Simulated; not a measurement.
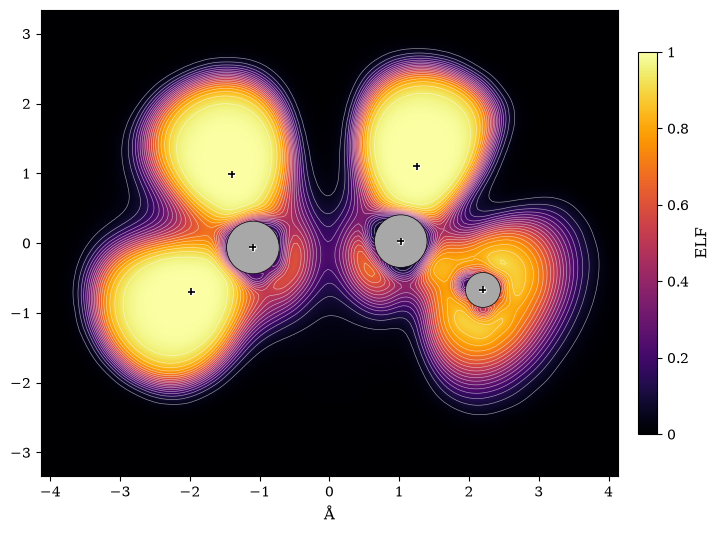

The electron localisation function on a plane through atoms (crosses mark nuclei in the plane; grey discs cover the cores).

The calculation used RKS PBE0-D4/def2-TZVPP.

Candidates:
A. C4H6F2 (SMILES FC1CCC1F)
B. C2H6MoO2 (SMILES [CH3][Mo]([CH3])(=[O])=[O])
C. C2H6ClOY (SMILES C[O][Y]([CH3])[Cl])

Which system is this?

Answer. Candidate A: C4H6F2 on the plane of atoms F6, C5 and H12, which holds C, F and H. C–F (1.37 Å): the ELF peaks at about 0.85 between the atoms, as expected for a polar covalent bond. C–H (1.09 Å): the ELF climbs to about 1 towards the hydrogen, as it does in any bond to H (an ordinary covalent bond to hydrogen).

Cost: 3 timed runs behind this (PBE0-D4/def2-TZVPP single point) needed 1.1 to 2.4 s of wall time each, on 4 threads of AMD EPYC 9R45 or Intel Xeon Platinum 8488C. Shared hosts; development build.
